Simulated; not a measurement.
# Simulated STM of Nb2COS MXene, 3 layers, AB

What would an STM show on Nb2COS MXene, 3 layers, AB at several biases?

Method: plane-wave DFT, r2SCAN-D4, built-in PAW, in the first sound run; inputs show where later runs differ.

## (1) Starting point

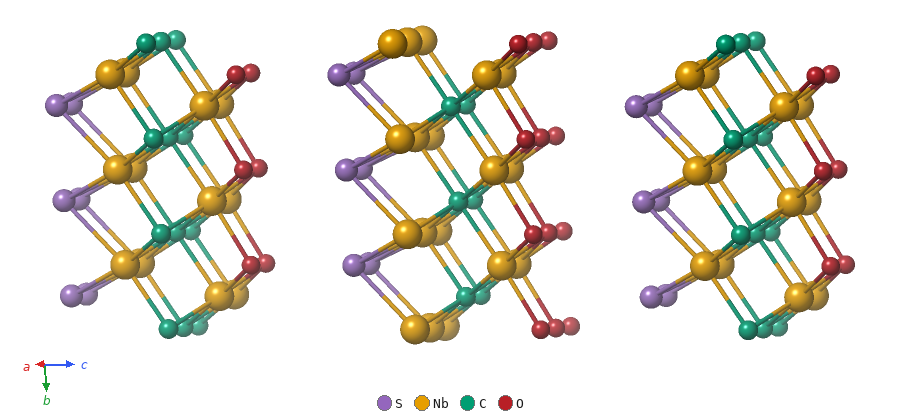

The cell as given, from the side, with the c axis across the page (sulfur purple, niobium orange, carbon teal, oxygen red). 2×3×1 cells are drawn. Bonds to atoms that aren't drawn are left out. Some periodic images of atoms are drawn too.

The cell holds 15 atoms: 3 S, 6 Nb, 3 C and 3 O. Its edges and angles: a = 3.151 Å, b = 3.151 Å, c = 74.976 Å, α = 90.0°, β = 90.0°, γ = 120.0°. Vacuum lies along c.

## (2) Relaxing the slab

The starting cell is a guess, so the in-plane lattice and the atoms are relaxed first, with the slab cut off from its images along the normal.

Input file input.yaml:

```yaml
crystal:
  lattice:
    - [3.150576, 0.0, 0.0]
    - [-1.575288, 2.7284788526, 0.0]
    - [0.0, 0.0, 74.9760857744]
  atoms:
    - { symbol: S, position: [0.3333333333, 0.6666666667, 0.3534460318] }
    - { symbol: Nb, position: [0.6666666667, 0.3333333333, 0.3768228532] }
    - { symbol: C, position: [0.0, 0.0, 0.3934032514] }
    - { symbol: Nb, position: [0.3333333333, 0.6666666667, 0.4099836495] }
    - { symbol: O, position: [0.6666666667, 0.3333333333, 0.4249180913] }
    - { symbol: S, position: [0.6666666667, 0.3333333333, 0.4642639703] }
    - { symbol: Nb, position: [0.0, 0.0, 0.4876407917] }
    - { symbol: C, position: [0.3333333333, 0.6666666667, 0.5042211898] }
    - { symbol: Nb, position: [0.6666666667, 0.3333333333, 0.5208015879] }
    - { symbol: O, position: [0.0, 0.0, 0.5357360297] }
    - { symbol: S, position: [0.3333333333, 0.6666666667, 0.5750819087] }
    - { symbol: Nb, position: [0.6666666667, 0.3333333333, 0.5984587301] }
    - { symbol: C, position: [0.0, 0.0, 0.6150391283] }
    - { symbol: Nb, position: [0.3333333333, 0.6666666667, 0.6316195264] }
    - { symbol: O, position: [0.6666666667, 0.3333333333, 0.6465539682] }
  periodic: [true, true, false]
kpoints:
  mp_grid: { grid: [10, 10, 1] }
hamiltonian:
  xc: r2scan
  dispersion: d4
scf:
  occupations: { method: fermi_dirac, width: 0.05 }
  convergence: { dr2_threshold: 1.0e-09 }
relax:
  f_tol: 0.015
  max_steps: 90
  cell: {}
output:
  write_potential: true
  write_density: true
  volumetric_format: npy
```

Command:

```
$ dft run input.yaml --threads 4 --pin off --max-ram 12288MiB --backend cpu --events-out ev --progress --plain --runs-dir out
```

Numbers of over 12 decimals in the logs are rounded to 6 here.

The log of the run:

```text
Warning: relax.cell: scf.convergence.dr2_threshold = 1e-9 eV is looser than the 1.46703561891e-10 eV advised for a relaxation that steers and ends on the stress (1e-10 eV for each atom of the cell: 15, times the square of relax.cell.stress_2d_tol = 0.05 N/m over 32.0 Å (the atoms' height at the walk's start and 5 Å past either face), 1.564e-2 GPa, over a crystal's default 0.05). What an SCF threshold leaves in a stress goes as its square root, and in the free energy as the threshold itself, and one threshold admits the most on a small cell: [figures from the program's tests cut] Set scf.convergence.dr2_threshold to 1.46703561891e-10 eV or tighter. [rest of the remark cut]
Engine: dft, aarch64-unknown-linux-gnu
Pseudopotentials: kind: paw
Pseudopotential: S, paw, valence charge 6, recommended cutoff 500 eV (meta_gga), S.paw
Pseudopotential: Nb, paw, valence charge 13, recommended cutoff 500 eV (meta_gga), Nb.paw
Pseudopotential: C, paw, valence charge 4, recommended cutoff 500 eV (meta_gga), C.paw
Pseudopotential: O, paw, valence charge 6, recommended cutoff 500 eV (meta_gga), O.paw
Functional definition: r2SCAN
  parameter k0 = 0.174
  parameter k1 = 0.065
  parameter a1 = 4.9479
  exchange = r2scan_x(k0 = k0, k1 = k1, a1 = a1)
  correlation = r2scan_c
Crystal: 15 atoms, lattice volume = 644.515 Å³
Basis set: ecut = 500 eV, 16293 PW (Γ), exchange–correlation on 96×96×2304 points (64 copies of the dense FFT grid, shifted against one another)
Bands: 78, of which v1, the nominal top of the filled ones, is band 63 counted from 1 (62 counted from 0)
Symmetry: 6 space group operations
Space group: P3m1 (ITA 156), of the structure as read, at distance tolerance 8.6e-5 Å
k-points: 14 of 100 (time reversal used)
Non-local potential: S, projectors of the file, l = 0: 2, l = 1: 2, l = 2: 2
Non-local potential: Nb, projectors of the file, l = 0: 3, l = 1: 2, l = 2: 2, l = 3: 1
Non-local potential: C, projectors of the file, l = 0: 2, l = 1: 2, l = 2: 1
Non-local potential: O, projectors of the file, l = 0: 2, l = 1: 2, l = 2: 1
PAW form: soft (Blöchl's): semilocal exchange-correlation on the pseudo side does not see the compensation charge
PAW frozen core: S, regenerated for the run's functional (the file was generated under x = pbe(κ = 0.804, μ = 0.219515), c = pbe(β = 0.066725))
PAW frozen core: Nb, regenerated for the run's functional (the file was generated under x = pbe(κ = 0.804, μ = 0.219515), c = pbe(β = 0.066725))
PAW frozen core: C, regenerated for the run's functional (the file was generated under x = pbe(κ = 0.804, μ = 0.219515), c = pbe(β = 0.066725))
PAW frozen core: O, regenerated for the run's functional (the file was generated under x = pbe(κ = 0.804, μ = 0.219515), c = pbe(β = 0.066725))
PAW one-centre angular grid: S, 302 points (default); XC on 160 Gauss nodes
PAW one-centre angular grid: Nb, 590 points (default); XC on 160 Gauss nodes
PAW one-centre angular grid: C, 302 points (default); XC on 239 of its mesh's 2573 points in the sphere
PAW one-centre angular grid: O, 302 points (default); XC on 160 Gauss nodes
Initial density: superposition of atomic densities (neutral atoms: chi_scale 0, normalization atom), corrected by the library's trained network
Initial wavefunctions: pseudopotential atomic-orbital guess
Functional: x = r2scan, c = r2scan; τ floored in thin density (d = 2e-4 eV/Å³)
SCF iter   1: F=—  HF=-32574.632077 eV  |F-HF|=—  |Δ(HF+E_count)|=         —  Δρ=1.31e-2  dr2=1.40e2  dr2_τ=8.85e-1  ethr=1.77e-3  ⟨swp⟩=11.0  Hψ=7019  notcnv=0  defer=21
preconditioner: auto → LDOS  [insulator: Δε(μ)=0.114 eV  Ē_g=8.812 eV  σ=0.050 eV  W_gap=0.51  n_scr=48 (ndim 8)  ℏωp=12.9 eV  f_vac=0.666  D(μ)=3.11/eV (n_scr^D=22)  ε∞_Penn≈3.1  β→1.0]
SCF iter   2: F=—  HF=-32574.201001 eV  |F-HF|=—  |Δ(HF+E_count)|=   4.31e-1  Δρ=1.21e-2  dr2=2.77e1  dr2_τ=2.54e-1  ethr=1.77e-3  ⟨swp⟩=3.4  Hψ=2399  notcnv=0  defer=81
SCF iter   3: F=—  HF=-32573.931259 eV  |F-HF|=—  |Δ(HF+E_count)|=   2.70e-1  Δρ=1.94e-3  dr2=5.52e-1  dr2_τ=9.99e-3  ethr=1.77e-3  ⟨swp⟩=2.4  Hψ=1831  notcnv=0  defer=76
SCF iter   4: F=—  HF=-32573.921725 eV  |F-HF|=—  |Δ(HF+E_count)|=   9.53e-3  Δρ=5.88e-4  dr2=4.21e-2  dr2_τ=8.30e-4  ethr=4.38e-4  ⟨swp⟩=2.6  Hψ=1634  notcnv=0  defer=66
SCF iter   5: F=—  HF=-32573.924983 eV  |F-HF|=—  |Δ(HF+E_count)|=   3.26e-3  Δρ=3.65e-4  dr2=3.65e-3  dr2_τ=1.37e-4  ethr=3.34e-5  ⟨swp⟩=3.1  Hψ=1976  notcnv=0  defer=66
SCF iter   6: F=—  HF=-32573.924839 eV  |F-HF|=—  |Δ(HF+E_count)|=   1.44e-4  Δρ=1.96e-4  dr2=6.82e-4  dr2_τ=7.68e-5  ethr=2.90e-6  ⟨swp⟩=3.1  Hψ=2170  notcnv=0  defer=66
SCF iter   7: F=—  HF=-32573.924770 eV  |F-HF|=—  |Δ(HF+E_count)|=   6.87e-5  Δρ=6.23e-5  dr2=5.00e-5  dr2_τ=4.34e-6  ethr=5.41e-7  ⟨swp⟩=3.0  Hψ=1966  notcnv=0  defer=66
SCF iter   8: F=—  HF=-32573.924776 eV  |F-HF|=—  |Δ(HF+E_count)|=   5.47e-6  Δρ=2.36e-5  dr2=6.63e-6  dr2_τ=5.28e-7  ethr=3.97e-8  ⟨swp⟩=3.4  Hψ=2378  notcnv=0  defer=66
SCF iter   9: F=—  HF=-32573.924798 eV  |F-HF|=—  |Δ(HF+E_count)|=   2.21e-5  Δρ=5.99e-6  dr2=3.29e-7  dr2_τ=4.85e-8  ethr=5.26e-9  ⟨swp⟩=3.4  Hψ=2262  notcnv=0  defer=66
SCF iter  10: F=—  HF=-32573.924798 eV  |F-HF|=—  |Δ(HF+E_count)|=   2.50e-7  Δρ=2.43e-6  dr2=6.47e-8  dr2_τ=6.45e-9  ethr=2.61e-10  ⟨swp⟩=3.4  Hψ=2467  notcnv=0  defer=66
SCF iter  11: F=—  HF=-32573.924798 eV  |F-HF|=—  |Δ(HF+E_count)|=   3.94e-8  Δρ=1.03e-6  dr2=1.62e-8  dr2_τ=1.00e-9  ethr=5.14e-11  ⟨swp⟩=3.4  Hψ=2450  notcnv=0  defer=66
SCF iter  12: F=—  HF=-32573.924798 eV  |F-HF|=—  |Δ(HF+E_count)|=   1.81e-8  Δρ=3.93e-7  dr2=1.88e-9  dr2_τ=1.49e-10  ethr=1.28e-11  ⟨swp⟩=3.4  Hψ=2163  notcnv=0  defer=66
SCF iter  13: F=-32573.924798 eV  HF=-32573.924798 eV  |F-HF|=6.05e-9  |Δ(HF+E_count)|=  3.06e-10  Δρ=1.41e-7  dr2=2.15e-10  dr2_τ=2.90e-11  ethr=1.00e-12  ⟨swp⟩=12.4  Hψ=9344  notcnv=0
SCF 1 converged in 13 iterations: F = -32573.924798 eV  dr2 = 2.15e-10
  greatest PAW one-centre occupation: 1.001 electrons in one spin orbital (limit 2), on the Nb atom at site 13 (counted from 0), in its partial waves of l = 0
relax step   1: F+E_penalty+E_count = -32573.92479820 eV  Δ(F+E_penalty+E_count) = +0.000e0 eV  max|allowed force component| = 1.293e0 eV/Å  Δτ_max = 0.0000 Å  P = +3.284 N/m  Ω = 644.515 Å³  fix = [c, alpha, beta]  reactions: c +0.000 N/m  (13 SCF iters, accepted)
Crystal: 15 atoms, lattice volume = 670.349 Å³
Basis set: ecut = 500 eV, 16935 PW (Γ), exchange–correlation on 96×96×2304 points (64 copies of the dense FFT grid, shifted against one another)
Initial density: handed on by an earlier stage of this run
[...]
relax step   5: F+E_penalty+E_count = -32574.32779158 eV  Δ(F+E_penalty+E_count) = -8.258e-4 eV  max|allowed force component| = 9.146e-3 eV/Å  Δτ_max = 0.0229 Å  P = +0.012 N/m  Ω = 661.477 Å³  energy of the carried Pulay correction = -2.347e-3 eV  fix = [c, alpha, beta]  reactions: c +0.000 N/m  (10 SCF iters, accepted)
[...]
relax step   6: F+E_penalty+E_count = -32574.32823003 eV  Δ(F+E_penalty+E_count) = -4.384e-4 eV  max|allowed force component| = 8.927e-3 eV/Å  Δτ_max = 0.0383 Å  P = -0.081 N/m  Ω = 661.673 Å³  energy of the carried Pulay correction = -2.374e-3 eV  fix = [c, alpha, beta]  reactions: c -0.000 N/m  (10 SCF iters, accepted)
[...]
relax step   7: F+E_penalty+E_count = -32574.32824827 eV  Δ(F+E_penalty+E_count) = -1.824e-5 eV  max|allowed force component| = 5.493e-3 eV/Å  Δτ_max = 0.0036 Å  P = -0.013 N/m  Ω = 661.625 Å³  energy of the carried Pulay correction = -2.368e-3 eV  fix = [c, alpha, beta]  reactions: c -0.000 N/m  (8 SCF iters, accepted)
Initial wavefunctions: pseudopotential atomic-orbital guess (no wavefunctions were taken with the density)
iter 1 solved again at ethr=8.29e-8 eV; its pass at ethr=3.10e-3 eV (dr2=1.04e-4 eV) is discarded
SCF iter   1: F=—  HF=-32574.329250 eV  |F-HF|=—  |Δ(HF+E_count)|=         —  Δρ=6.53e-5  dr2=1.58e-6  dr2_τ=1.11e-5  ethr=8.29e-8  ⟨swp⟩=7.5  Hψ=13395  notcnv=0
SCF iter   2: F=—  HF=-32574.330572 eV  |F-HF|=—  |Δ(HF+E_count)|=   1.32e-3  Δρ=3.91e-6  dr2=1.13e-7  dr2_τ=9.67e-9  ethr=1.25e-9  ⟨swp⟩=4.4  Hψ=3103  notcnv=0
SCF iter   3: F=—  HF=-32574.330572 eV  |F-HF|=—  |Δ(HF+E_count)|=   1.37e-7  Δρ=1.49e-6  dr2=2.76e-8  dr2_τ=2.41e-9  ethr=8.95e-11  ⟨swp⟩=4.0  Hψ=2806  notcnv=0
SCF iter   4: F=—  HF=-32574.330572 eV  |F-HF|=—  |Δ(HF+E_count)|=   6.66e-9  Δρ=3.65e-7  dr2=1.72e-9  dr2_τ=2.13e-10  ethr=2.19e-11  ⟨swp⟩=3.0  Hψ=1975  notcnv=0
SCF iter   5: F=-32574.330572 eV  HF=-32574.330572 eV  |F-HF|=3.49e-9  |Δ(HF+E_count)|=   1.31e-9  Δρ=9.00e-8  dr2=6.69e-11  dr2_τ=2.13e-11  ethr=1.00e-12  ⟨swp⟩=18.4  Hψ=10709  notcnv=0
SCF 8 converged in 5 iterations: F = -32574.330572 eV  dr2 = 6.69e-11
relax step   8: F+E_penalty+E_count = -32574.33057210 eV  Δ(F+E_penalty+E_count) = -2.324e-3 eV  max|allowed force component| = 5.463e-3 eV/Å  Δτ_max = 0.0000 Å  P = -0.017 N/m  Ω = 661.625 Å³  fix = [c, alpha, beta]  reactions: c -0.000 N/m  stress off target by 1.68e-2 N/m on what of the cell is left free  SCF on the basis re-selected at this cell (its energy is not comparable with the rows above)  (5 SCF iters)
basis re-selected at this cell: Δ(F+E_penalty+E_count) = -2.324e-3 eV, ΔP = -0.004 N/m vs the last step (what re-selecting the basis moved, of the pressure what is left beyond the Pulay correction that the steps carried, after the strain that the cell walked since its last selection, with what the two solves' SCF thresholds leave and, on support functions, any second-order correction that the steps lacked; it is no m [...]
WARN: The output density's exchange-correlation potential varies sharply where the density is thin. Do not read a vacuum level from v_tot or v_xc, or from such a field of the output density. On a cell that repeats whose density bears no net charge and no dipole along the vacuum's axis use v_es (v_loc + v_h of the components); under efield.dipole_correction with no amplitude use v_es + v_field, which holds any externa [...]
SCF converged after 5 iterations
Free energy (F): -32574.330572 eV
Harris-Foulkes:  -32574.330572 eV  (|F-HF|=3.49e-9)
Internal energy: -32574.298330 eV  (E = F + TS)
E sigma→0 (E₀):  -32574.314451 eV
Entropy (-TS):   -0.032242 eV (-2.149 meV/atom)
Fermi energy:    -5.628747 eV
--- Per-component energies (eV) ---
  E_band       = -3121.894402
  E_kinetic    = 3480.364127
  E_local      = -1762178.474097  (includes V_loc(G=0)·N_el)
  E_nonlocal   = 1006.129402
  E_hartree    = 878722.544619
  E_xc         = -1662.265583
  E_vxc        = -2223.970180  (∫ρ·V_xc dr)
  E_paw        = -21143.989758  (= ΣΔE_a)
  E_vpaw       = -783.312828  (= ΣTr[D̂ρ^β])
  E_aug_tail   = 0.003055  (compensation charges beyond the density's cutoff)
  E_vtau       = 132.277387  (kinetic-family band-sum trace: ∫τ·v_τ [+ j·A + Jᵃ·Aᵃ] dr)
  E_ewald      = 869204.500008
  E_disp       = -1.456076  (pairwise vdW)
  E_core_change = -1.654028  (= ΣΔE_core)
  E_smearing   = -0.032242  (= −TS)
  E_closure    = -0.000000  (closes the sum)
  Σ components = -32574.330572   (vs F -32574.330572, Δ=0.00e0)
--- Forces (eV/Å), atoms counted from 1 ---
  atom   1  S     -0.00000000     0.00000000     0.00040282
  atom   2  Nb    -0.00000000     0.00000000     0.00038690
  atom   3  C      0.00000000     0.00000000    -0.00080889
  atom   4  Nb    -0.00000000     0.00000000    -0.00078254
  atom   5  O     -0.00000000     0.00000000     0.00075399
  atom   6  S     -0.00000000     0.00000000     0.00082612
  atom   7  Nb    -0.00000000     0.00000000     0.00176894
  atom   8  C      0.00000000     0.00000000    -0.00545620
  atom   9  Nb    -0.00000000     0.00000000     0.00408466
  atom  10  O     -0.00000000     0.00000000    -0.00087977
  atom  11  S     -0.00000000    -0.00000000     0.00057552
  atom  12  Nb    -0.00000000     0.00000000     0.00016665
  atom  13  C      0.00000000     0.00000000    -0.00270442
  atom  14  Nb    -0.00000000     0.00000000     0.00139632
  atom  15  O     -0.00000000     0.00000000     0.00037577
  max |Σ_I F_I| component: 1.06e-4 eV/Å
--- 2D stress c σ (N/m, compression-positive) ---
       -0.016801       0.000000       0.000000
        0.000000      -0.016801       0.000000
        0.000000       0.000000      -0.000000
  P = ½ c Tr σ = -0.0168 N/m
--- Band table (eV; the first three rows and the last of 14) ---
  k-point 0: bands = [... 59 lower, -6.3802, -6.2310, -6.2310, -6.2125, -6.2125, -6.2001, -6.2001, -5.7831, ... 11 higher]
  k-point 1: bands = [... 59 lower, -7.0373, -6.2619, -6.2373, -6.2144, -5.5337, -5.5291, -5.5192, -5.2014, ... 11 higher]
  k-point 2: bands = [... 59 lower, -7.4182, -6.8093, -6.7617, -6.7002, -5.0895, -5.0804, -5.0675, -4.5837, ... 11 higher]
  k-point 13: bands = [... 59 lower, -8.9024, -5.2868, -5.2606, -5.2473, -4.8370, -4.8025, -4.7715, -4.1021, ... 11 higher]
  the weakly bound empty levels are not read free of the cell's end (no_gap_told)
--- Relaxed structure (7 steps of the walk, 7 accepted, 1 SCFs on fresh bases) ---
  F+E_penalty+E_count = -32574.33057210 eV   max|allowed force component| = 5.463e-3 eV/Å   (the final SCF, on the basis selected at the relaxed cell)
  cell:  # Å, volume = 661.6247 Å³
    - [3.192120, 0, 0]
    - [-1.596060, 2.764457, 0]
    - [0, 0, 74.9760857744]
  atoms:
    - { symbol: S, position: [0.333333, 0.666667, 0.355502] }
    - { symbol: Nb, position: [0.666667, 0.333333, 0.377480] }
    - { symbol: C, position: [-1.8257000845974673e-17, -1.850371707681525e-17, 0.393896] }
    - { symbol: Nb, position: [0.333333, 0.666667, 0.410333] }
    - { symbol: O, position: [0.666667, 0.333333, 0.423959] }
    - { symbol: S, position: [0.666667, 0.333333, 0.467847] }
    - { symbol: Nb, position: [-1.8257000845975385e-17, -1.8503717076816672e-17, 0.489819] }
    - { symbol: C, position: [0.333333, 0.666667, 0.506234] }
    - { symbol: Nb, position: [0.666667, 0.333333, 0.522657] }
    - { symbol: O, position: [-1.8257000845975394e-17, -1.8503717076816693e-17, 0.536283] }
    - { symbol: S, position: [0.333333, 0.666667, 0.574083] }
    - { symbol: Nb, position: [0.666667, 0.333333, 0.596024] }
    - { symbol: C, position: [-1.825700084597423e-17, -1.8503717076814357e-17, 0.612456] }
    - { symbol: Nb, position: [0.333333, 0.666667, 0.628891] }
    - { symbol: O, position: [0.666667, 0.333333, 0.642527] }
```

Elapsed: 7.6 min, on 4 threads of Arm Neoverse V1, shared host; peak memory 2.9 GiB.

Relaxation path:

| step | energy less that of the first step (eV) | largest force component (eV/Å) | volume (Å³) |
| --- | --- | --- | --- |
| 1 | 0.0000 | 1.2928 | 644.52 |
| 2 | -0.3013 | 0.5800 | 670.35 |
| 3 | -0.3907 | 0.2549 | 663.98 |
| 4 | -0.4022 | 0.0363 | 660.76 |
| 5 | -0.4030 | 0.0091 | 661.48 |
| 6 | -0.4034 | 0.0089 | 661.67 |
| 7 | -0.4035 | 0.0055 | 661.62 |
| 8* | -0.4058 | 0.0055 | 661.62 |

Relaxation steps marked * repeat the geometry before them on a plane-wave basis chosen anew for their cell, so energy and pressure can jump there.

Forces are held to the 6 operations that the run works with; a distortion that breaks them can't arise in this run.

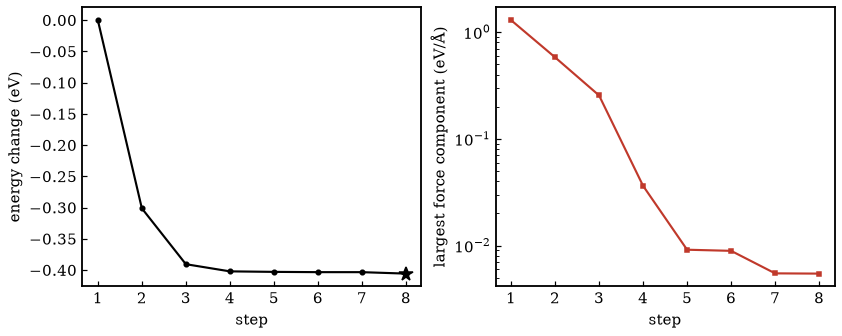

Energy and largest force along the relaxation. Stars mark steps on a basis chosen anew.

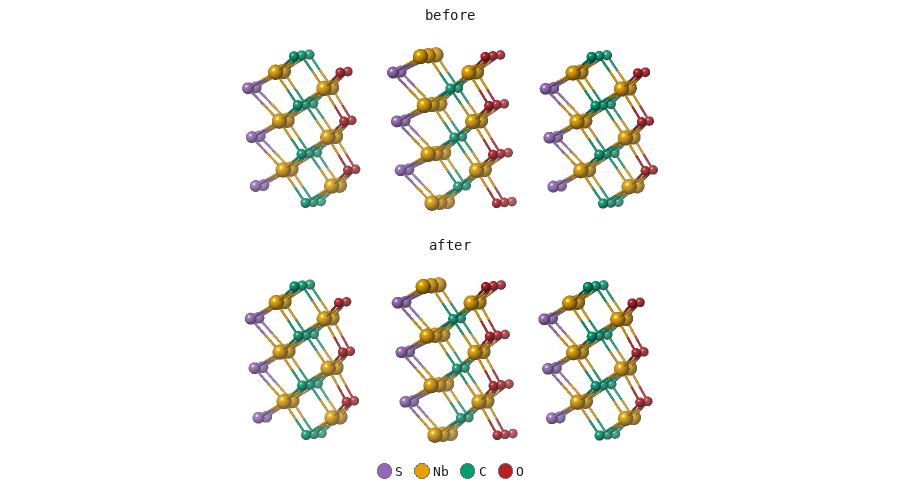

Before and after, at one scale. Bonds to atoms that aren't drawn are left out.

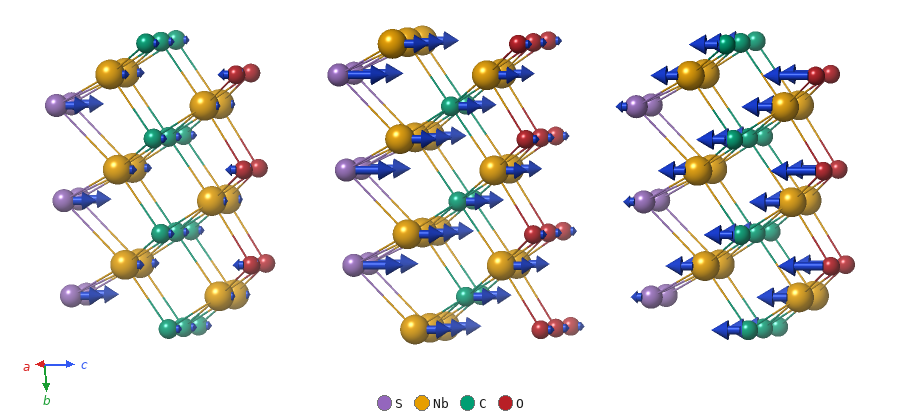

Displacements in the relaxation, exaggerated, measured against the changing cell; the longest in the cell stands for 0.30 Å. Bonds to atoms that aren't drawn are left out. 2×3×1 cells are drawn. Some periodic images of atoms are drawn too.

| cell as run | before | after | change |
| --- | --- | --- | --- |
| a (Å) | 3.151 | 3.192 | +1.3 % |
| b (Å) | 3.151 | 3.192 | +1.3 % |

The atoms that moved most (Å, along periodic axes as changes of fractional coordinates times the final cell, across vacuum about the mean position):

```
atom     dx     dy      dz  length
 O15  0.000  0.000  -0.302   0.302
  S6  0.000  0.000   0.269   0.269
Nb14  0.000  0.000  -0.205   0.205
 C13  0.000  0.000  -0.194   0.194
Nb12  0.000  0.000  -0.183   0.183
 Nb7  0.000  0.000   0.163   0.163
  S1  0.000  0.000   0.154   0.154
  C8  0.000  0.000   0.151   0.151
```

Numbers from this step:

| Property | Result |
| --- | --- |
| energy at zero smearing | -32574.3145 eV |

The lattice constant a goes from 3.151 to 3.192 Å.

(Continued in part 2 of 3.)

[Logs are printed without paths, hosts, clocks, repeated set-up lines and the standing remarks that a program may print on its own settings, such as how far it seeks lower states.]

[Hosts, paths, dates, database ids (printed as entryN), source tags and the programs' standing remarks are cut or masked in the printed files.]
